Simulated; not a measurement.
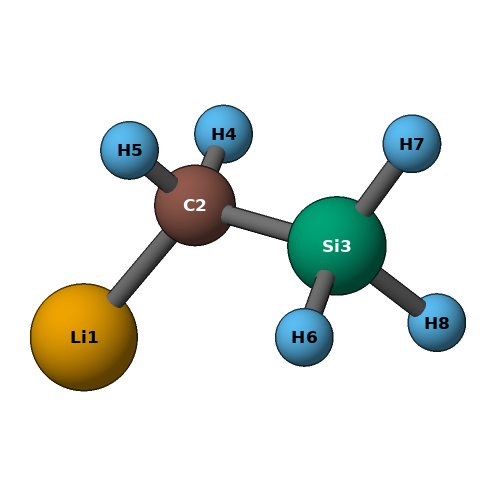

The questions are on Mulliken charges. Geometry: atoms displaced at random (about 0.03 Å) from a stationary point of GFN2-xTB. Method: RKS PBE-D4/def2-TZVPP.

List the Mulliken charges.

```json
{"atom": "Li1", "value (e)": "0.73"}
{"atom": "C2", "value (e)": "−0.90"}
{"atom": "Si3", "value (e)": "0.22"}
{"atom": "H4", "value (e)": "0.12"}
{"atom": "H5", "value (e)": "0.13"}
{"atom": "H6", "value (e)": "−0.10"}
{"atom": "H7", "value (e)": "−0.09"}
{"atom": "H8", "value (e)": "−0.12"}
```

Mulliken values depend strongly on the basis set and can even reverse the polarity of a bond.

Timing: the PBE-D4/def2-TZVPP run behind this (8 atoms in its input) took 0.95 s of wall time on 4 threads (processor not recorded). The program was a development build.
